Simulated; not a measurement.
# Simulated STM of Nb(100)-c(2x2)-Cu surface alloy, part 2 of 3

What would an STM show on Nb(100)-c(2x2)-Cu surface alloy at several biases?

Plane-wave DFT, PBE, built-in PAW (the session's first sound run).

So far, work function, upper face (eV): step 2 (relaxation) 3.78.

## (3) Band densities for the images

This step: plane-wave DFT, PBE, built-in PAW; Tersoff-Hamann images.

In the Tersoff-Hamann model the current follows the density of the states between the Fermi level and the bias, at the tip's place. That density is a faint tail, so the mesh is dense, empty bands are added and converged tightly, and narrow windows give the spectrum.

The input, input.yaml:

```yaml
crystal:
  lattice:
    - [4.6669047558, 0.0, 0.0]
    - [0.0, 4.6669047558, 0.0]
    - [0.0, 0.0, 23.9]
  atoms:
    - { symbol: Nb, position: [0.0, 0.0, 0.3556485356] }
    - { symbol: Nb, position: [0.5, 0.5, 0.3556485356] }
    - { symbol: Nb, position: [0.0, 0.5, 0.4246861925] }
    - { symbol: Nb, position: [0.5, 0.0, 0.4246861925] }
    - { symbol: Nb, position: [0.0, 0.0, 0.495089458] }
    - { symbol: Nb, position: [0.5, 0.5, 0.4900808741] }
    - { symbol: Nb, position: [0.0, 0.5, 0.5639274638] }
    - { symbol: Nb, position: [0.5, 0.0, 0.5639274638] }
    - { symbol: Nb, position: [0.0, 0.0, 0.6232753208] }
    - { symbol: Cu, position: [0.5, 0.5, 0.61777495] }
kpoints:
  mp_grid: { grid: [14, 14, 1] }
hamiltonian:
  xc: pbe
scf:
  occupations: { method: fermi_dirac, width: 0.05 }
  convergence: { dr2_threshold: 1.0e-09 }
  n_extra_bands: 22
efield:
  axis: 3
  dipole_correction: true
  ramp_position: 0.97
  ramp_width: 0.06
output:
  band_densities:
    - { e_range: [-0.3, 0] }
    - { e_range: [-1.0, 0] }
    - { e_range: [-2.0, 0] }
    - { e_range: [0, 0.3] }
    - { e_range: [0, 1.0] }
    - { e_range: [0, 2.0] }
    - { e_range: [-2.0, -1.8] }
    - { e_range: [-1.8, -1.6] }
    - { e_range: [-1.6, -1.4] }
    - { e_range: [-1.4, -1.2] }
    - { e_range: [-1.2, -1.0] }
    - { e_range: [-1.0, -0.8] }
    - { e_range: [-0.8, -0.6] }
    - { e_range: [-0.6, -0.4] }
    - { e_range: [-0.4, -0.2] }
    - { e_range: [-0.2, 0.0] }
    - { e_range: [0.0, 0.2] }
    - { e_range: [0.2, 0.4] }
    - { e_range: [0.4, 0.6] }
    - { e_range: [0.6, 0.8] }
    - { e_range: [0.8, 1.0] }
    - { e_range: [1.0, 1.2] }
    - { e_range: [1.2, 1.4] }
    - { e_range: [1.4, 1.6] }
    - { e_range: [1.6, 1.8] }
    - { e_range: [1.8, 2.0] }
  band_residual_tolerance: 0.0001
  dos: { projected: true, e_range: [-5, 4] }
  write_potential: true
  write_density: true
  volumetric_format: npy
```

On the command line:

```
dft run input.yaml --threads 4 --pin off --max-ram 6144MiB --backend cpu --events-out ev --progress --plain --runs-dir out
```

Numbers of over 12 decimals in the logs are rounded to 6 here.

The program printed:

```text
[...]
Crystal: 10 atoms, lattice volume = 520.542 Å³
Basis set: ecut = 420 eV, 10111 PW (Γ)
Bands: 90, of which v1, the nominal top of the filled ones, is band 68 counted from 1 (67 counted from 0)
Symmetry: 8 space group operations
[...]
k-points: 36 of 196
[...]
SCF iter   1: F=—  HF=-47589.562187 eV  |F-HF|=—  |Δ(HF+E_count)|=         —  Δρ=1.01e-2  dr2=1.24e1  ethr=1.77e-3  p=0.016 e·Å  D=5.61e-3 V/Å  ΔV_dip=-0.13 eV  dr2_dipole=4.36e0  V_vac-E_F(+/−)=3.94/4.07 eV  ⟨swp⟩=8.8  Hψ=14377  notcnv=0  defer=155
[...]
SCF iter  12: F=-47589.338051 eV  HF=-47589.338051 eV  |F-HF|=5.17e-10  |Δ(HF+E_count)|=   3.54e-9  Δρ=4.11e-7  dr2=8.26e-10  ethr=1.00e-12  p=-0.005 e·Å  D=-1.61e-3 V/Å  ΔV_dip=0.04 eV  dr2_dipole=2.84e-12  V_vac-E_F(+/−)=3.76/3.72 eV  ⟨swp⟩=16.7  Hψ=13761  notcnv=0
SCF 1 converged in 12 iterations: F = -47589.338051 eV  dr2 = 8.26e-10
[...]
SCF converged after 12 iterations
Free energy (F): -47589.338051 eV
[...]
Internal energy: -47589.217296 eV  (E = F + TS)
E sigma→0 (E₀):  -47589.277674 eV
Entropy (-TS):   -0.120755 eV (-12.075 meV/atom)
Fermi energy:    3.605500 eV
Dipole field:    D = -0.001614 V/Å  (p = -0.004644 e·Å, saw-weighted, corrected)
Work function:   Φ+ = 3.7584 eV   Φ− = 3.7198 eV
[...]
--- Band table (eV; the first three rows and the last of 36) ---
  k-point 0: bands = [... 64 lower, 3.6634, 3.7502, 3.7502, 3.8795, 3.8795, 4.1451, 4.1451, 4.1843, ... 18 higher]
  k-point 1: bands = [... 64 lower, 3.6034, 3.7374, 3.7717, 3.7839, 3.8502, 3.9898, 4.0742, 4.4212, ... 18 higher]
  k-point 2: bands = [... 64 lower, 3.4004, 3.5954, 3.6319, 3.7944, 3.8269, 3.8888, 3.9123, 4.4568, ... 18 higher]
  k-point 35: bands = [... 64 lower, 3.1460, 3.2551, 3.6612, 3.8100, 3.8100, 3.9103, 4.3562, 4.3562, ... 18 higher]
--- Band densities, each state counted as filled ---
  window                                       electrons  max residual (eV)  cut levels
  e_range: [-0.3, 0]                            3.469388             4.5e-6           0
  e_range: [-1, 0]                             13.377551             4.5e-6           0
  e_range: [-2, 0]                             27.030612             4.5e-6           0
  e_range: [0, 0.3]                             5.204082             1.8e-5           0
  e_range: [0, 1]                              12.061224             3.2e-5           0
  e_range: [0, 2]                              21.387755             3.2e-5           0
  e_range: [-2, -1.8]                           2.224490             2.0e-6           0
  e_range: [-1.8, -1.6]                         2.510204             2.4e-6           0
  e_range: [-1.6, -1.4]                         3.051020             3.0e-6           0
  e_range: [-1.4, -1.2]                         2.418367             2.9e-6           0
  e_range: [-1.2, -1]                           3.448980             3.0e-6           0
  e_range: [-1, -0.8]                           2.683673             3.1e-6           0
  e_range: [-0.8, -0.6]                         3.040816             3.1e-6           0
  e_range: [-0.6, -0.4]                         2.908163             2.9e-6           0
  e_range: [-0.4, -0.2]                         2.418367             3.1e-6           0
  e_range: [-0.2, 0]                            2.326531             4.5e-6           0
  e_range: [0, 0.2]                             3.530612             1.8e-5           0
  e_range: [0.2, 0.4]                           2.867347             2.1e-5           0
  e_range: [0.4, 0.6]                           2.132653             3.2e-5           0
  e_range: [0.6, 0.8]                           1.765306             2.6e-5           0
  e_range: [0.8, 1]                             1.765306             2.7e-5           0
  e_range: [1, 1.2]                             1.561224             2.8e-5           0
  e_range: [1.2, 1.4]                           1.255102             1.8e-5           0
  e_range: [1.4, 1.6]                           1.857143             2.4e-5           0
  e_range: [1.6, 1.8]                           2.153061             3.2e-5           0
  e_range: [1.8, 2]                             2.500000             3.1e-5           0
```

The job ended after 2.2 min (4 threads of Arm Neoverse N1, shared host; peak memory 2.3 GiB; 8.4 min of CPU time).

The column dr2 measures how far the density is from self-consistency, as an energy; F and HF (Harris–Foulkes) agree once it is small.

Numbers from this step:

| Item | Value |
| --- | --- |
| energy at zero smearing | -47589.2777 eV |
| work function, upper face | 3.758 eV |
| work function, lower face | 3.720 eV |
| dipole along the normal | -0.004644 e·Å |
| decay constant at -0.3 V | 1.117 Å⁻¹ |
| decay constant at -1 V | 1.147 Å⁻¹ |
| decay constant at -2 V | 1.145 Å⁻¹ |
| decay constant at +0.3 V | 1.079 Å⁻¹ |
| decay constant at +1 V | 0.9056 Å⁻¹ |
| decay constant at +2 V | 0.8038 Å⁻¹ |
| step between the vacuum levels | 0.03858 eV |

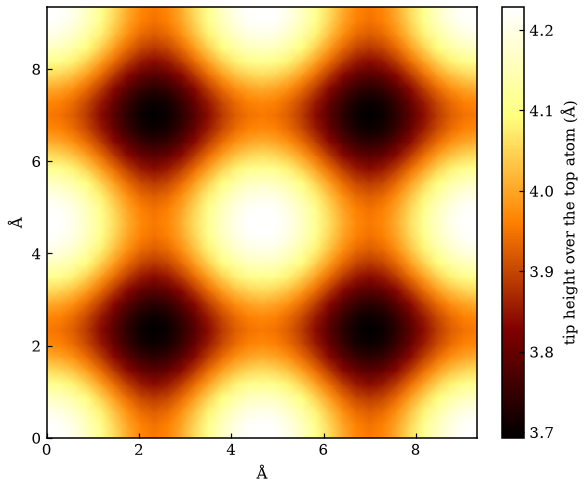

Tip height over the top atom over a1 and a2. Constant current at the density 6.587e-04 e/Å^3, sample bias +2 V. The cell is repeated, with its origin at the lower left corner.

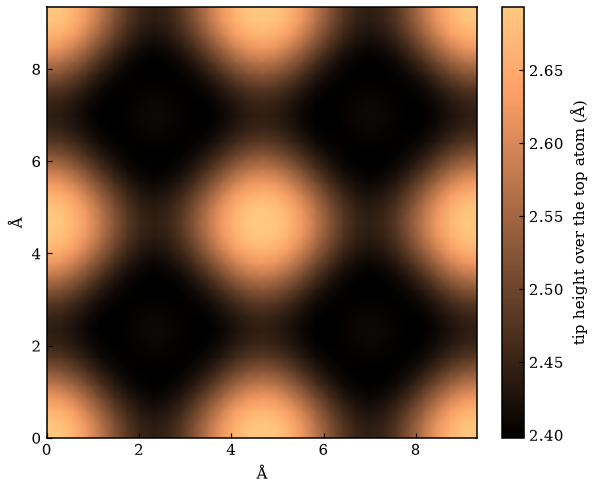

Tip height over the top atom over a1 and a2. Constant current at the density 9.750e-04 e/Å^3, sample bias -1 V. The cell is repeated, with its origin at the lower left corner.

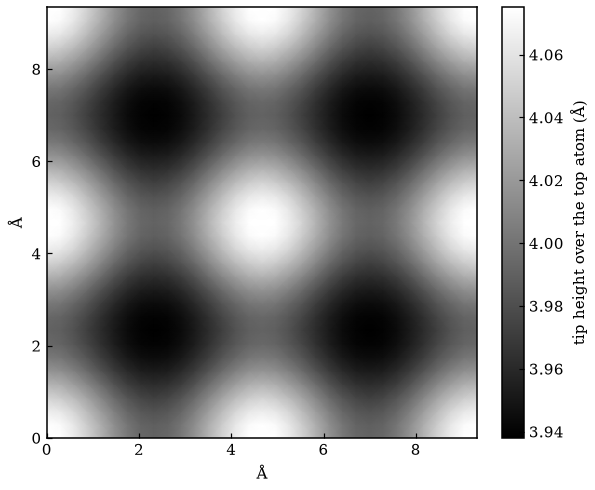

Tip height over the top atom over a1 and a2. Constant current at the density 3.313e-05 e/Å^3, sample bias -1 V. The cell is repeated, with its origin at the lower left corner.

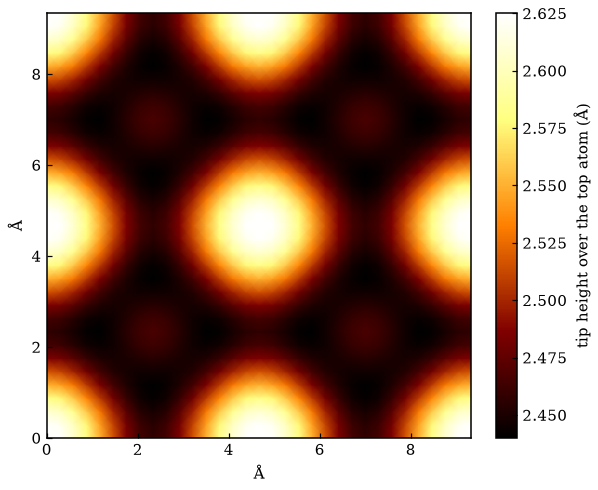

Tip height over the top atom over a1 and a2. Constant current at the density 1.770e-03 e/Å^3, sample bias -2 V. The cell is repeated, with its origin at the lower left corner.

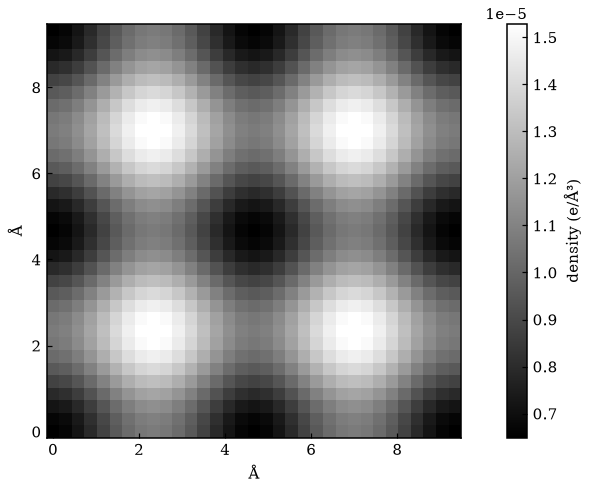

Density over a1 and a2. Constant height 4 Å over the top atom, sample bias -0.3 V. The cell is repeated, with its origin at the lower left corner.

Table of local density of states 4 A over the top atom by energy, zero at the Fermi level; values in e/(Å³ eV):

```
energy (eV)  mean over the cell  over Cu (atom 10)  over Nb (atom 9)
      -1.90              4.3e-6             5.1e-6            3.1e-6
      -1.70              1.9e-5             2.0e-5            1.5e-5
      -1.50              1.6e-5             1.3e-5            1.6e-5
      -1.30              5.1e-5             5.2e-5            5.4e-5
      -1.10              5.1e-5             4.9e-5            5.2e-5
      -0.90              2.1e-5             1.4e-5            2.8e-5
      -0.70              3.2e-5             1.8e-5            4.7e-5
      -0.50              4.3e-5             2.7e-5            6.5e-5
      -0.30              3.8e-5             3.5e-5            4.6e-5
      -0.10              3.3e-5             5.0e-5            1.4e-5
       0.10              4.4e-5             6.4e-5            2.9e-5
       0.30              5.4e-5             8.1e-5            2.4e-5
       0.50              6.7e-5             8.6e-5            4.9e-5
       0.70              8.0e-5             1.0e-4            5.4e-5
       0.90              3.4e-4             3.1e-4            3.8e-4
       1.10              5.1e-4             4.6e-4            6.1e-4
       1.30              4.2e-4             2.3e-4            6.7e-4
       1.50              3.7e-4             2.1e-4            5.7e-4
       1.70             0.00100             3.5e-4           0.00193
       1.90              4.0e-4             2.1e-4            6.9e-4
```

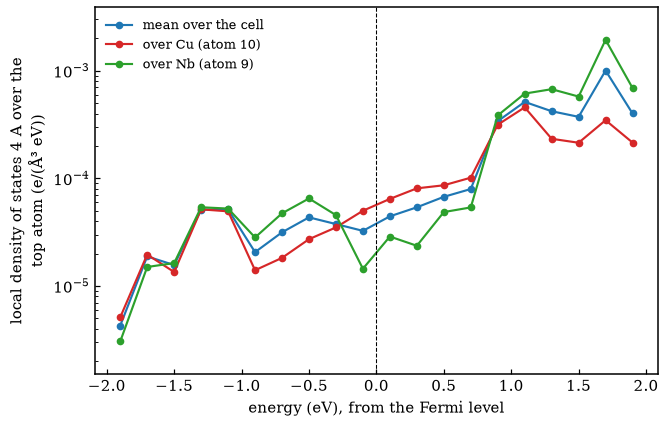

Local density of states 4 A over the top atom, plotted against energy.

States from -1 to 0 eV. Planar mean of the window's density against height over the top atom:

```
height over the top atom (Å)  planar mean of the window's density (e/Å³)
                        1.50                                     0.00856
                        1.75                                     0.00504
                        2.00                                     0.00293
                        2.25                                     0.00169
                        2.50                                      9.7e-4
                        2.75                                      5.6e-4
                        3.00                                      3.2e-4
                        3.25                                      1.8e-4
                        3.50                                      1.0e-4
                        3.75                                      5.9e-5
                        4.00                                      3.3e-5
                        4.25                                      1.9e-5
                        4.50                                      1.0e-5
                        4.75                                      5.8e-6
                        5.00                                      3.3e-6
                        5.25                                      1.8e-6
                        5.50                                      1.0e-6
                        5.75                                      5.7e-7
                        6.00                                      3.1e-7
                        6.25                                      1.8e-7
                        6.50                                      9.8e-8
                        6.75                                      5.4e-8
                        7.00                                      3.0e-8
                        7.25                                      1.7e-8
```

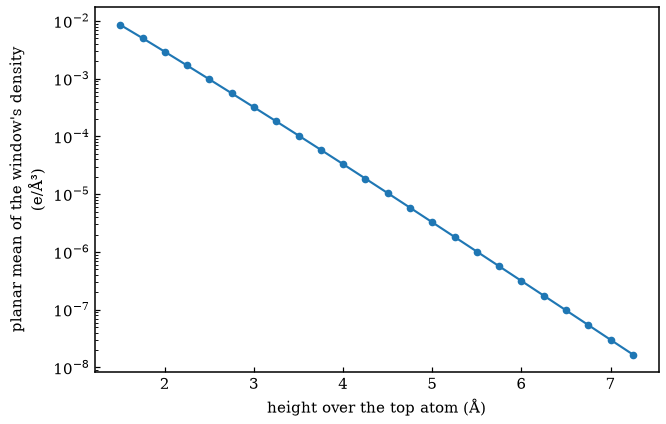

Planar mean of the window's density, plotted against height over the top atom.

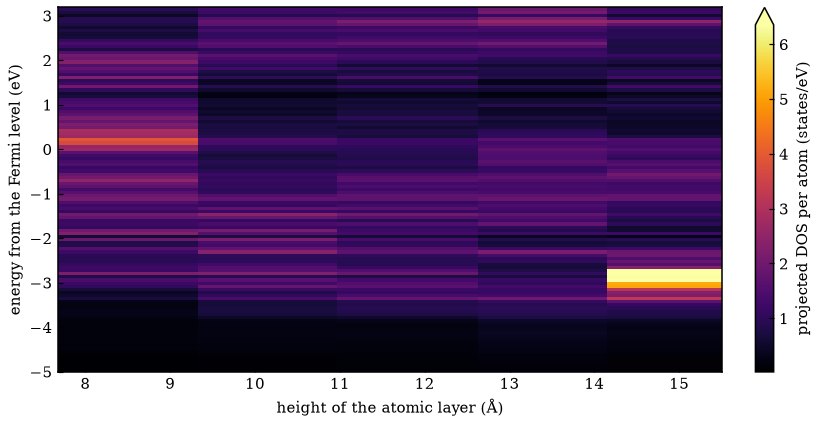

Projected DOS per atom over height of the atomic layer and energy from the Fermi level. Layers: Nb2 Nb2 Nb2 Nb2 NbCu from below.

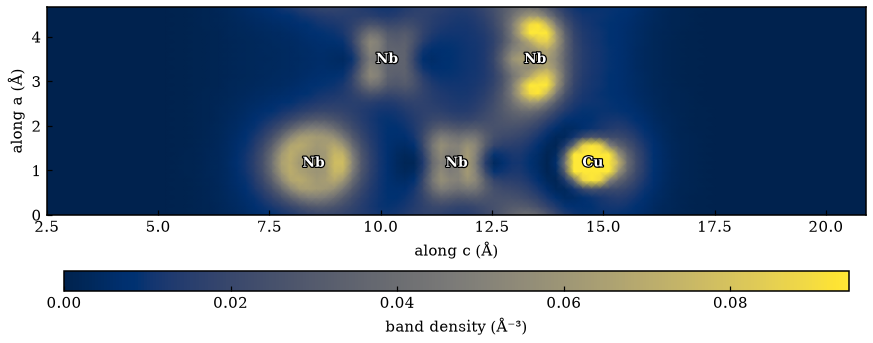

Band density in the ca plane at fractional y = 0.500, with atoms of Nb and Cu within 0.2 Å of it. The map starts off the cell's origin, so that atoms lie inside it. The far vacuum is left out of the map.

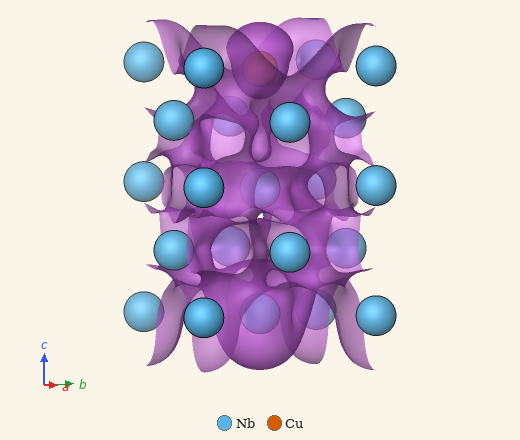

Surface of band density = 0.013 Å⁻³, which holds about 70 % of the integral of its size.

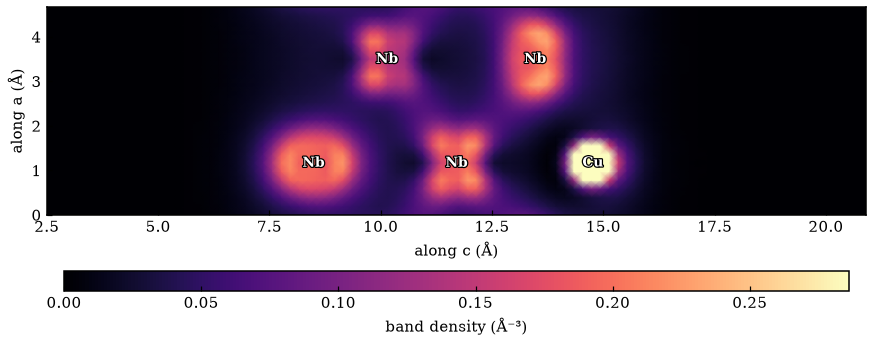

Band density in the ca plane at fractional y = 0.500, with atoms of Nb and Cu within 0.2 Å of it. The map starts off the cell's origin, so that atoms lie inside it. The far vacuum is left out of the map.

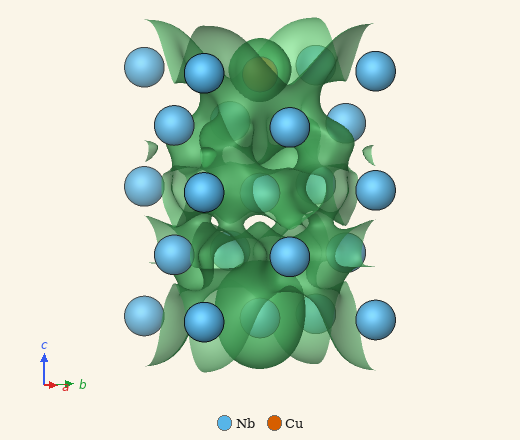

Surface of band density = 0.05 Å⁻³, which holds about 70 % of the integral of its size.

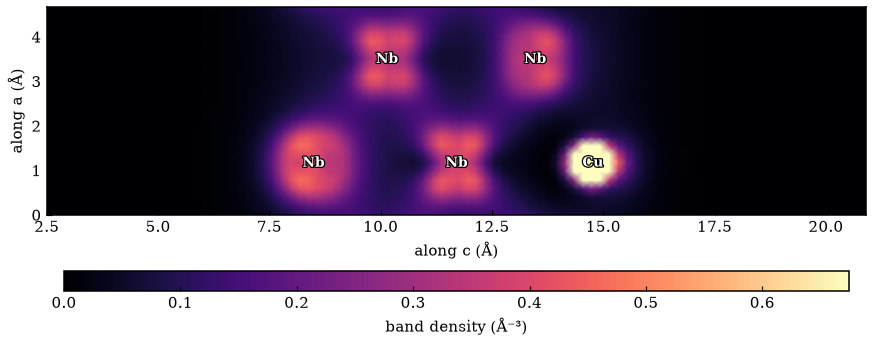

Band density in the ca plane at fractional y = 0.500, with atoms of Nb and Cu within 0.2 Å of it. The map starts off the cell's origin, so that atoms lie inside it. The far vacuum is left out of the map.

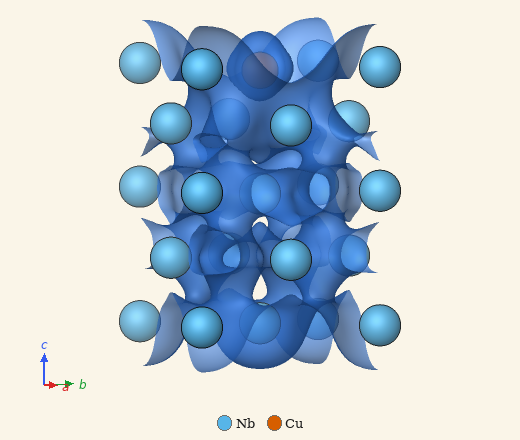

Surface of band density = 0.11 Å⁻³, which holds about 70 % of the integral of its size.

By hand: a state at energy E under a flat barrier decays with κ = 0.512 √(barrier in eV) Å⁻¹. For the window at +0.3 V the mean barrier is 3.76 − (+0.15) = 3.61 eV, so κ = 0.97 Å⁻¹ for states at the zone centre; the fit gives 1.08 Å⁻¹. It is larger, as for states with momentum along the surface, which decay faster.

Over the biases and setpoints the corrugation runs from 0.080 to 0.86 Å.

(Part 2 of 3 ends here.)

[Logs are printed without paths, hosts, clocks, repeated set-up lines and the standing remarks that a program may print on its own settings, such as how far it seeks lower states.]

[Hosts, paths, dates, database ids (printed as entryN), source tags and the programs' standing remarks are cut or masked in the printed files.]
